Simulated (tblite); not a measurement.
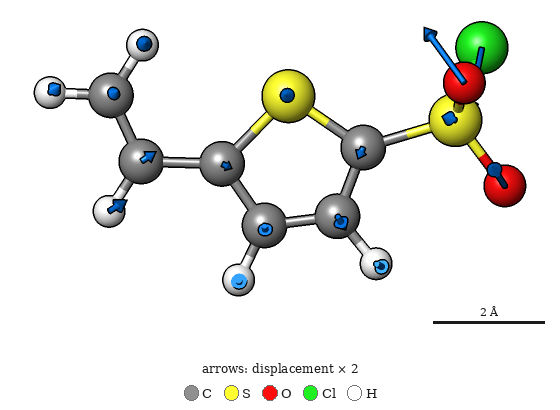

This is a relaxation of C6H5ClO2S2. The starting structure is drawn; blue arrows show the displacements, 2 times their true length. The two geometries are superimposed by the best rigid fit.

The picture is a ball-and-stick view, seen face on.

Computed with GFN2-xTB geometry optimisation, gas phase (tblite). 

What did the optimiser do to the structure, and how much energy did it gain?

The energy falls by 1.342 eV in 104 geometry steps. The atom that moves furthest after the best rigid fit is an O atom (0.74 Å). Largest moves by element: O 0.74 Å, Cl 0.66 Å, H 0.31 Å, C 0.22 Å, S 0.19 Å. Some distances before and after: O–S 1.505 → 1.425 Å, C–C 1.343 → 1.403 Å, C–S 1.649 → 1.709 Å, C–H 1.115 → 1.074 Å. Among the angles between lasting bonds that change: S–C–S 128.8° → 118.1°, C–C–S 133.0° → 122.4°, C–C–S 103.6° → 113.9°. Among other motions, torsion angles change about C–S by about 30°.

Run time: the GFN2-xTB geometry optimisation behind this (16 atoms in its input) needed 1.2 s on one thread of Arm Neoverse V1, with a peak memory of 0.18 GiB. The host was shared with other jobs.
